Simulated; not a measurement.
# CH7NSi: reaction (1,2-elimination), part 2 of 4

Wanted: the energy profile along the reaction (1,2-elimination), from relaxed end points and a band of images. Meant to form: H4–H2; to break: Si1–H2, H4–N3. The start is a guess near the saddle point, from which both ends are pulled out.

RKS CAM-B3LYP-D4/6-31G*. The steps go on from the part before.

## (3) End point A

It starts where the restrained run ended.

input.yaml reads:

```yaml
crystal:
  periodic: [false, false, false]
  atoms:
    - { symbol: Si, position_ang: [0.378196, 0.41807, 0.095266] }
    - { symbol: H, position_ang: [1.685997, 0.204959, -0.478415] }
    - { symbol: "N", position_ang: [-0.266286, 0.729707, -1.47135] }
    - { symbol: H, position_ang: [0.605035, 0.839914, -1.980628] }
    - { symbol: H, position_ang: [0.40365, 1.573967, 1.042367] }
    - { symbol: C, position_ang: [-0.339247, -1.055294, 0.99268] }
    - { symbol: H, position_ang: [-0.991251, 1.374621, -1.747658] }
    - { symbol: H, position_ang: [0.22563, -1.272179, 1.90592] }
    - { symbol: H, position_ang: [-1.377982, -0.8702, 1.286596] }
    - { symbol: H, position_ang: [-0.323742, -1.943664, 0.35522] }
basis:
  gaussian: { orbitals: "6-31G*" }
hamiltonian:
  xc: cam_b3lyp
  dispersion: d4
relax:
  f_tol: 0.03
  max_steps: 50
output:
  orbitals: {}
```

Run with:

```
dft run input.yaml --threads 2 --pin off --max-ram 3072MiB --backend cpu --events-out ev --progress --plain --runs-dir out
```

Standard output:

```text
Warning: RAYON_NUM_THREADS=2 ignored (pool sized by the plan → 2); use --threads N
The last accepted step is kept in <dir> (removed where the run ends without a failure and the disk answers)
Engine: dft, aarch64-unknown-linux-gnu
Functional definition: CAM-B3LYP
  parameter alpha = 0.19
  parameter beta = 0.46
  parameter omega = 0.33/bohr
  parameter ac = 0.81
  exchange = (1 - alpha - beta)*b88_x + beta*b88_x_sr(omega) + alpha*exact_x + beta*exact_x_lr(omega)
  correlation = (1 - ac)*vwn5_c + ac*lyp_c
735 factors; integrals over basis functions are off by at most 5.7e-4 eV
273 factors; integrals over basis functions are off by at most 4.9e-7 eV
mean field evaluation 1: about -10511.2469 eV, gradient 5.5e1 eV
mean field evaluation 2: about -10510.3467 eV, gradient 5.7e1 eV
mean field evaluation 4: about -10517.2602 eV, gradient 1.8e0 eV
mean field evaluation 8: about -10517.2759 eV, gradient 3.0e-2 eV
mean field -10517.27594120 eV, -386.5027619735 hartree, gradient 5.4e-5 eV, S^2 0.000000; 0 other end points of the search recorded, 0 dependent functions left out
the calculation of the forces begins
reference -10517.27604257 eV, -386.5027656987 hartree; 17, 17 occupied and 46, 46 virtual orbitals, 735 factors
relax step   1: F+E_penalty+E_count = -10517.40419085 eV  Δ(F+E_penalty+E_count) = +0.000e0 eV  max|allowed force component| = 1.248e0 eV/Å  Δτ_max = 0.0000 Å  (24 SCF iters, accepted)
these checks for a lower state are left out or cut short: starts, cluster_reference, orbital_swaps, neighbouring_geometries, increment
735 factors; integrals over basis functions are off by at most 6.1e-4 eV
273 factors; integrals over basis functions are off by at most 4.8e-7 eV
mean field evaluation 16: about -10517.4516 eV, gradient 4.0e0 eV
mean field -10517.52484265 eV, -386.5119089328 hartree, gradient 5.1e-5 eV, S^2 0.000000; 0 other end points of the search recorded, 0 dependent functions left out
the calculation of the forces begins
reference -10517.52494463 eV, -386.5119126808 hartree; 17, 17 occupied and 46, 46 virtual orbitals, 735 factors
relax step   2: F+E_penalty+E_count = -10517.65308004 eV  Δ(F+E_penalty+E_count) = -2.489e-1 eV  max|allowed force component| = 6.689e-1 eV/Å  Δτ_max = 0.1982 Å  (24 SCF iters, accepted)
these checks for a lower state are left out or cut short: starts, cluster_reference, orbital_swaps, neighbouring_geometries, increment
735 factors; integrals over basis functions are off by at most 5.9e-4 eV
273 factors; integrals over basis functions are off by at most 4.8e-7 eV
mean field -10517.61670073 eV, -386.5152846553 hartree, gradient 2.6e-5 eV, S^2 0.000000; 0 other end points of the search recorded, 0 dependent functions left out
the calculation of the forces begins
reference -10517.61680242 eV, -386.5152883923 hartree; 17, 17 occupied and 46, 46 virtual orbitals, 735 factors
relax step   3: F+E_penalty+E_count = -10517.74501299 eV  Δ(F+E_penalty+E_count) = -9.193e-2 eV  max|allowed force component| = 4.879e-1 eV/Å  Δτ_max = 0.2000 Å  (27 SCF iters, accepted)
these checks for a lower state are left out or cut short: starts, cluster_reference, orbital_swaps, neighbouring_geometries, increment
735 factors; integrals over basis functions are off by at most 6.0e-4 eV
273 factors; integrals over basis functions are off by at most 4.9e-7 eV
mean field evaluation 32: about -10517.6457 eV, gradient 5.0e-5 eV
mean field -10517.64571843 eV, -386.5163510362 hartree, gradient 5.0e-5 eV, S^2 0.000000; 0 other end points of the search recorded, 0 dependent functions left out
the calculation of the forces begins
reference -10517.64582026 eV, -386.5163547782 hartree; 17, 17 occupied and 46, 46 virtual orbitals, 735 factors
relax step   4: F+E_penalty+E_count = -10517.77455713 eV  Δ(F+E_penalty+E_count) = -2.954e-2 eV  max|allowed force component| = 4.381e-1 eV/Å  Δτ_max = 0.0610 Å  (25 SCF iters, accepted)
these checks for a lower state are left out or cut short: starts, cluster_reference, orbital_swaps, neighbouring_geometries, increment
735 factors; integrals over basis functions are off by at most 6.0e-4 eV
273 factors; integrals over basis functions are off by at most 4.9e-7 eV
mean field -10517.65334046 eV, -386.5166311406 hartree, gradient 5.0e-5 eV, S^2 0.000000; 0 other end points of the search recorded, 0 dependent functions left out
the calculation of the forces begins
reference -10517.65344232 eV, -386.5166348837 hartree; 17, 17 occupied and 46, 46 virtual orbitals, 735 factors
relax step   5: F+E_penalty+E_count = -10517.78230248 eV  Δ(F+E_penalty+E_count) = -7.745e-3 eV  max|allowed force component| = 6.110e-2 eV/Å  Δτ_max = 0.0441 Å  (25 SCF iters, accepted)
these checks for a lower state are left out or cut short: starts, cluster_reference, orbital_swaps, neighbouring_geometries, increment
735 factors; integrals over basis functions are off by at most 5.9e-4 eV
273 factors; integrals over basis functions are off by at most 5.0e-7 eV
mean field -10517.65558983 eV, -386.5167138034 hartree, gradient 5.1e-5 eV, S^2 0.000000; 0 other end points of the search recorded, 0 dependent functions left out
the calculation of the forces begins
reference -10517.65569175 eV, -386.5167175487 hartree; 17, 17 occupied and 46, 46 virtual orbitals, 735 factors
relax step   6: F+E_penalty+E_count = -10517.78495480 eV  Δ(F+E_penalty+E_count) = -2.652e-3 eV  max|allowed force component| = 1.569e-1 eV/Å  Δτ_max = 0.0840 Å  (25 SCF iters, accepted)
these checks for a lower state are left out or cut short: starts, cluster_reference, orbital_swaps, neighbouring_geometries, increment
735 factors; integrals over basis functions are off by at most 5.9e-4 eV
273 factors; integrals over basis functions are off by at most 5.2e-7 eV
mean field -10517.65969178 eV, -386.5168645470 hartree, gradient 7.8e-5 eV, S^2 0.000000; 0 other end points of the search recorded, 0 dependent functions left out
the calculation of the forces begins
reference -10517.65979373 eV, -386.5168682937 hartree; 17, 17 occupied and 46, 46 virtual orbitals, 735 factors
relax step   7: F+E_penalty+E_count = -10517.78911410 eV  Δ(F+E_penalty+E_count) = -4.159e-3 eV  max|allowed force component| = 6.000e-2 eV/Å  Δτ_max = 0.1176 Å  (24 SCF iters, accepted)
these checks for a lower state are left out or cut short: starts, cluster_reference, orbital_swaps, neighbouring_geometries, increment
735 factors; integrals over basis functions are off by at most 5.9e-4 eV
273 factors; integrals over basis functions are off by at most 5.3e-7 eV
mean field -10517.65908901 eV, -386.5168423958 hartree, gradient 5.3e-5 eV, S^2 0.000000; 0 other end points of the search recorded, 0 dependent functions left out
the calculation of the forces begins
reference -10517.65919071 eV, -386.5168461332 hartree; 17, 17 occupied and 46, 46 virtual orbitals, 735 factors
relax step   8: F+E_penalty+E_count = -10517.78862780 eV  Δ(F+E_penalty+E_count) = +4.863e-4 eV  max|allowed force component| = 1.601e-1 eV/Å  Δτ_max = 0.0571 Å  (24 SCF iters, rejected (line search))
these checks for a lower state are left out or cut short: starts, cluster_reference, orbital_swaps, neighbouring_geometries, increment
735 factors; integrals over basis functions are off by at most 5.9e-4 eV
273 factors; integrals over basis functions are off by at most 5.2e-7 eV
mean field -10517.66007222 eV, -386.5168785279 hartree, gradient 5.3e-5 eV, S^2 0.000000; 0 other end points of the search recorded, 0 dependent functions left out
the calculation of the forces begins
reference -10517.66017401 eV, -386.5168822689 hartree; 17, 17 occupied and 46, 46 virtual orbitals, 735 factors
relax step   9: F+E_penalty+E_count = -10517.78958541 eV  Δ(F+E_penalty+E_count) = -4.713e-4 eV  max|allowed force component| = 1.936e-2 eV/Å  Δτ_max = 0.0286 Å  (25 SCF iters, accepted)
735 factors; integrals over basis functions are off by at most 5.9e-4 eV
273 factors; integrals over basis functions are off by at most 5.2e-7 eV
mean field evaluation 64: about -10517.6513 eV, gradient 1.5e-1 eV
mean field -10517.66007222 eV, -386.5168785279 hartree, gradient 5.3e-5 eV, S^2 0.000000; 1 other end points of the search recorded, 0 dependent functions left out
the calculation of the forces begins
reference -10517.66017401 eV, -386.5168822689 hartree; 17, 17 occupied and 46, 46 virtual orbitals, 735 factors
Total energy: -10517.78968721 eV, -386.5216417911 hartree
Atom 0 at     0.529287     0.404233     0.077744 Å, force    -0.009068    -0.012437     0.019365 eV/Å
Atom 1 at     1.948480     0.054303    -0.194033 Å, force    -0.001701     0.001463    -0.001209 eV/Å
Atom 2 at    -0.191538     0.698110    -1.469747 Å, force     0.009671     0.016580    -0.018323 eV/Å
Atom 3 at     0.354823     1.170089    -2.178452 Å, force    -0.012460    -0.006352     0.007202 eV/Å
Atom 4 at     0.539659     1.579289     1.003232 Å, force     0.001375    -0.006218    -0.001332 eV/Å
Atom 5 at    -0.363666    -1.000123     0.937521 Å, force     0.007264     0.016361    -0.007636 eV/Å
Atom 6 at    -1.162721     0.975994    -1.530602 Å, force     0.005767    -0.005975     0.002426 eV/Å
Atom 7 at     0.084462    -1.211092     1.913978 Å, force     0.000071     0.003120    -0.003140 eV/Å
Atom 8 at    -1.418714    -0.759802     1.106095 Å, force    -0.000734     0.000964     0.000827 eV/Å
Atom 9 at    -0.320071    -1.911100     0.334264 Å, force    -0.000186    -0.007505     0.001820 eV/Å
Dipole moment:    -0.168454     0.114337    -0.097196 e Å
```

Run time: 12 s. Hardware: 2 threads of Arm Neoverse V2, shared host; peak memory 0.14 GiB.

Relaxation path:

```
step  energy from step 1 (eV)  largest force component (eV/Å)
   1                   0.0000                          1.2478
   2                  -0.2489                          0.6689
   3                  -0.3408                          0.4879
   4                  -0.3704                          0.4381
   5                  -0.3781                          0.0611
   6                  -0.3808                          0.1569
   7                  -0.3849                          0.0600
  8x                  -0.3844                          0.1601
   9                  -0.3854                          0.0194
```

Step 1 is the start. 1 step was tried and not accepted (marked x).

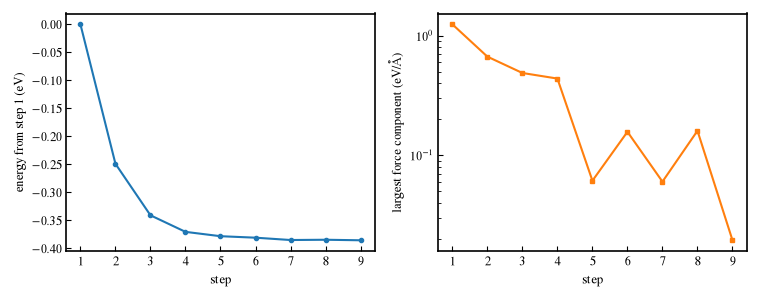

Energy and largest force along the relaxation.

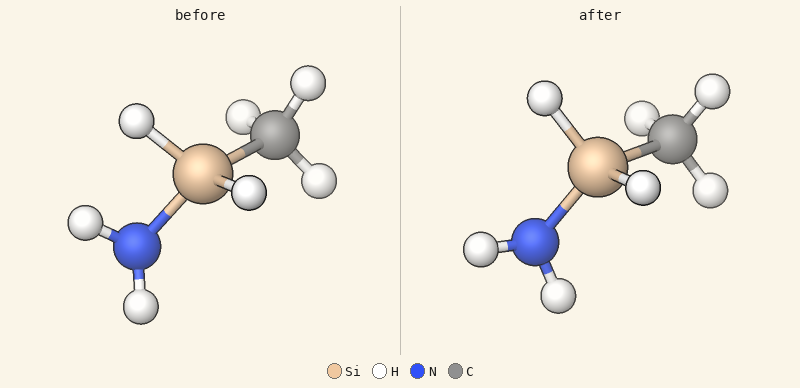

Before and after, at one scale.

After: Bond lengths: Si1–H2 1.487 Å, Si1–N3 1.732 Å, N3–H4 1.012 Å, Si1–H5 1.496 Å, Si1–C6 1.873 Å, N3–H7 1.012 Å, C6–H8 1.095 Å, C6–H9 1.095 Å, C6–H10 1.093 Å. Angles (14 of 15 angles, heavy atoms first): N3–Si1–C6 109.8°, H2–Si1–N3 105.9°, H2–Si1–C6 111.3°, N3–Si1–H5 115.0°, H5–Si1–C6 108.0°, Si1–N3–H4 118.7°, Si1–N3–H7 120.0°, Si1–C6–H8 111.0°, Si1–C6–H9 111.4°, Si1–C6–H10 110.6°, H2–Si1–H5 106.9°, H4–N3–H7 110.4°, H8–C6–H9 107.4°, H8–C6–H10 108.4°.

## (4) A restrained relaxation towards end B

Springs on the bonds that form and break draw the guess towards this end; the thresholds are loose.

input.yaml reads:

```yaml
crystal:
  periodic: [false, false, false]
  atoms:
    - { symbol: Si, position_ang: [0.11, 0.5913, 0.1173] }
    - { symbol: H, position_ang: [1.6471, 0.2603, -0.9065] }
    - { symbol: "N", position_ang: [-0.2356, 0.9259, -1.4696] }
    - { symbol: H, position_ang: [1.0418, 0.5282, -1.6335] }
    - { symbol: H, position_ang: [0.3884, 1.5436, 1.2016] }
    - { symbol: C, position_ang: [-0.3756, -1.0209, 0.9981] }
    - { symbol: H, position_ang: [-1.125, 1.2497, -1.84] }
    - { symbol: H, position_ang: [0.3207, -1.288, 1.7889] }
    - { symbol: H, position_ang: [-1.3627, -0.9416, 1.4487] }
    - { symbol: H, position_ang: [-0.4091, -1.8486, 0.295] }
basis:
  gaussian: { orbitals: "6-31G*" }
hamiltonian:
  xc: cam_b3lyp
  dispersion: d4
relax:
  f_tol: 0.15
  max_steps: 25
  restrain:
    - { distance: [3, 1], at: 0.62, k: 30.0 }
    - { distance: [0, 1], at: 2.72, k: 30.0 }
    - { distance: [3, 2], at: 2.32, k: 30.0 }
output:
  orbitals: {}
```

Run with:

```
dft run input.yaml --threads 2 --pin off --max-ram 3072MiB --backend cpu --events-out ev --progress --plain --runs-dir out
```

Standard output, shortened:

```text
Warning: RAYON_NUM_THREADS=2 ignored (pool sized by the plan → 2); use --threads N
[...]
[... 1 set-up line as earlier in the session ...]
[...]
735 factors; integrals over basis functions are off by at most 5.9e-4 eV
273 factors; integrals over basis functions are off by at most 5.7e-7 eV
[...]
mean field -10513.59006990 eV, -386.3673087014 hartree, gradient 7.2e-5 eV, S^2 0.000000; 0 other end points of the search recorded, 0 dependent functions left out
[...]
relax step   8: F+E_penalty+E_count = -10514.90682751 eV  Δ(F+E_penalty+E_count) = -4.219e-2 eV  max|allowed force component| = 2.202e0 eV/Å  E_restraint = 0.08191772 eV  max|allowed force component, restraints' pulls added| = 5.836e-1 eV/Å  Δτ_max = 0.1862 Å  (30 SCF iters, accepted)
[...]
relax step   9: F+E_penalty+E_count = -10514.98675838 eV  Δ(F+E_penalty+E_count) = -7.993e-2 eV  max|allowed force component| = 1.087e0 eV/Å  E_restraint = 0.24120719 eV  max|allowed force component, restraints' pulls added| = 2.755e0 eV/Å  Δτ_max = 0.1960 Å  (30 SCF iters, rejected (line search))
```

## (5) The log goes on: pulled along the bonds that form and break, towards end B

Output, continued:

```text
  distance H 3 - H 1 = 0.7464 Å
  distance Si 0 - H 1 = 2.7208 Å
  distance H 3 - N 2 = 2.3297 Å
these checks for a lower state are left out or cut short: starts, cluster_reference, orbital_swaps, neighbouring_geometries, increment
735 factors; integrals over basis functions are off by at most 9.1e-4 eV
273 factors; integrals over basis functions are off by at most 8.0e-7 eV
mean field -10514.83106221 eV, -386.4129143276 hartree, gradient 2.6e-5 eV, S^2 0.000000; 0 other end points of the search recorded, 0 dependent functions left out
the calculation of the forces begins
reference -10514.83116916 eV, -386.4129182580 hartree; 17, 17 occupied and 46, 46 virtual orbitals, 735 factors
relax step  10: F+E_penalty+E_count = -10514.97374891 eV  Δ(F+E_penalty+E_count) = -6.692e-2 eV  max|allowed force component| = 2.064e0 eV/Å  E_restraint = 0.08857337 eV  max|allowed force component, restraints' pulls added| = 4.747e-1 eV/Å  Δτ_max = 0.0980 Å  (30 SCF iters, accepted)
  distance H 3 - H 1 = 0.6956 Å
  distance Si 0 - H 1 = 2.7248 Å
  distance H 3 - N 2 = 2.3332 Å
these checks for a lower state are left out or cut short: starts, cluster_reference, orbital_swaps, neighbouring_geometries, increment
735 factors; integrals over basis functions are off by at most 9.0e-4 eV
273 factors; integrals over basis functions are off by at most 8.2e-7 eV
mean field -10514.87993331 eV, -386.4147103074 hartree, gradient 1.2e-5 eV, S^2 0.000000; 0 other end points of the search recorded, 0 dependent functions left out
the calculation of the forces begins
reference -10514.88003952 eV, -386.4147142106 hartree; 17, 17 occupied and 46, 46 virtual orbitals, 735 factors
relax step  11: F+E_penalty+E_count = -10515.02205296 eV  Δ(F+E_penalty+E_count) = -4.830e-2 eV  max|allowed force component| = 1.897e0 eV/Å  E_restraint = 0.09922488 eV  max|allowed force component, restraints' pulls added| = 1.023e0 eV/Å  Δτ_max = 0.0975 Å  (31 SCF iters, accepted)
  distance H 3 - H 1 = 0.6992 Å
  distance Si 0 - H 1 = 2.7301 Å
  distance H 3 - N 2 = 2.3357 Å
these checks for a lower state are left out or cut short: starts, cluster_reference, orbital_swaps, neighbouring_geometries, increment
735 factors; integrals over basis functions are off by at most 9.1e-4 eV
273 factors; integrals over basis functions are off by at most 8.1e-7 eV
mean field -10514.90053535 eV, -386.4154674185 hartree, gradient 1.5e-5 eV, S^2 0.000000; 0 other end points of the search recorded, 0 dependent functions left out
the calculation of the forces begins
reference -10514.90064076 eV, -386.4154712923 hartree; 17, 17 occupied and 46, 46 virtual orbitals, 735 factors
relax step  12: F+E_penalty+E_count = -10515.04237920 eV  Δ(F+E_penalty+E_count) = -2.033e-2 eV  max|allowed force component| = 1.935e0 eV/Å  E_restraint = 0.09298006 eV  max|allowed force component, restraints' pulls added| = 4.491e-1 eV/Å  Δτ_max = 0.1500 Å  (29 SCF iters, accepted)
  distance H 3 - H 1 = 0.6970 Å
  distance Si 0 - H 1 = 2.7303 Å
  distance H 3 - N 2 = 2.3329 Å
these checks for a lower state are left out or cut short: starts, cluster_reference, orbital_swaps, neighbouring_geometries, increment
735 factors; integrals over basis functions are off by at most 9.1e-4 eV
273 factors; integrals over basis functions are off by at most 8.1e-7 eV
mean field evaluation 96: about -10514.8938 eV, gradient 6.5e-3 eV
mean field -10514.89818255 eV, -386.4153809546 hartree, gradient 6.8e-5 eV, S^2 0.000000; 0 other end points of the search recorded, 0 dependent functions left out
the calculation of the forces begins
reference -10514.89828787 eV, -386.4153848252 hartree; 17, 17 occupied and 46, 46 virtual orbitals, 735 factors
relax step  13: F+E_penalty+E_count = -10515.04006052 eV  Δ(F+E_penalty+E_count) = +2.319e-3 eV  max|allowed force component| = 1.939e0 eV/Å  E_restraint = 0.09198672 eV  max|allowed force component, restraints' pulls added| = 2.405e-1 eV/Å  Δτ_max = 0.0319 Å  (27 SCF iters, rejected (line search))
  distance H 3 - H 1 = 0.6965 Å
  distance Si 0 - H 1 = 2.7303 Å
  distance H 3 - N 2 = 2.3330 Å
these checks for a lower state are left out or cut short: starts, cluster_reference, orbital_swaps, neighbouring_geometries, increment
735 factors; integrals over basis functions are off by at most 9.1e-4 eV
273 factors; integrals over basis functions are off by at most 8.1e-7 eV
mean field -10514.90429945 eV, -386.4156057467 hartree, gradient 7.0e-5 eV, S^2 0.000000; 0 other end points of the search recorded, 0 dependent functions left out
the calculation of the forces begins
reference -10514.90440480 eV, -386.4156096182 hartree; 17, 17 occupied and 46, 46 virtual orbitals, 735 factors
relax step  14: F+E_penalty+E_count = -10515.04635131 eV  Δ(F+E_penalty+E_count) = -3.972e-3 eV  max|allowed force component| = 1.966e0 eV/Å  E_restraint = 0.09147407 eV  max|allowed force component, restraints' pulls added| = 4.959e-2 eV/Å  Δτ_max = 0.0154 Å  (28 SCF iters, accepted)
  distance H 3 - H 1 = 0.6959 Å
  distance Si 0 - H 1 = 2.7303 Å
  distance H 3 - N 2 = 2.3350 Å
735 factors; integrals over basis functions are off by at most 9.1e-4 eV
273 factors; integrals over basis functions are off by at most 8.1e-7 eV
mean field -10514.90429945 eV, -386.4156057467 hartree, gradient 7.0e-5 eV, S^2 0.000000; 1 other end points of the search recorded, 0 dependent functions left out
the calculation of the forces begins
reference -10514.90440480 eV, -386.4156096182 hartree; 17, 17 occupied and 46, 46 virtual orbitals, 735 factors
Total energy: -10515.04645666 eV, -386.4208299278 hartree
Atom 0 at    -0.288995     0.736884     0.224408 Å, force    -0.266768     0.084143     0.156602 eV/Å
Atom 1 at     1.995718     0.017144    -1.085715 Å, force     1.965550    -1.323765     0.652041 eV/Å
Atom 2 at    -0.647382     1.374536    -1.186639 Å, force    -0.420200     0.154543     0.065917 eV/Å
Atom 3 at     1.468684     0.398343    -1.333235 Å, force    -1.323191     1.074059    -0.838574 eV/Å
Atom 4 at     0.334693     1.651144     1.201958 Å, force     0.022366    -0.002405     0.020005 eV/Å
Atom 5 at    -0.420964    -0.997279     0.910203 Å, force     0.001929     0.019877     0.014363 eV/Å
Atom 6 at    -1.104686     0.873582    -1.938550 Å, force     0.032889    -0.026108    -0.049593 eV/Å
Atom 7 at     0.514646    -1.270038     1.411166 Å, force    -0.003626    -0.003399    -0.011831 eV/Å
Atom 8 at    -1.218127    -1.045919     1.660526 Å, force     0.005277    -0.009363     0.002243 eV/Å
Atom 9 at    -0.633589    -1.738499     0.135878 Å, force    -0.014226     0.032418    -0.011172 eV/Å
Dipole moment:    -0.022324    -0.597154     0.366973 e Å
```

It took 19 s on 2 threads of Arm Neoverse V2, shared host; peak memory 0.14 GiB.

Relaxation path:

```
step  energy from step 1 (eV)  largest force component (eV/Å)
   1                   0.0000                          2.4808
   2                   0.2195                          3.6393
   3                  -0.2140                          5.0730
   4                  -0.6812                          3.0220
   5                  -0.9523                          1.8015
   6                  -1.0796                          0.8735
   7                  -1.1262                          1.7942
   8                  -1.1684                          2.2019
  9x                  -1.2484                          1.0873
  10                  -1.2354                          2.0644
  11                  -1.2837                          1.8973
  12                  -1.3040                          1.9348
 13x                  -1.3017                          1.9387
  14                  -1.3080                          1.9655
```

Step 1 is the start. 2 steps were tried and not accepted (marked x). Energies and forces in the table leave out the springs, which the log lists apart; the run stops on the force with the springs' pull added.

After: Bond lengths: Si1–N3 1.589 Å, H2–H4 0.696 Å, Si1–H5 1.477 Å, Si1–C6 1.870 Å, N3–H7 1.013 Å, C6–H8 1.096 Å, C6–H9 1.096 Å, C6–H10 1.093 Å. Angles: Si1–N3–H7 124.2°, N3–Si1–H5 115.8°, N3–Si1–C6 133.0°, H5–Si1–C6 111.2°, Si1–C6–H8 109.8°, Si1–C6–H9 110.1°, Si1–C6–H10 112.5°, H8–C6–H9 107.3°, H8–C6–H10 108.7°, H9–C6–H10 108.3°.

Pairs that crossed the distance rule for bonds on the way: came closer H2–H4.

(Continued in part 3 of 4.)
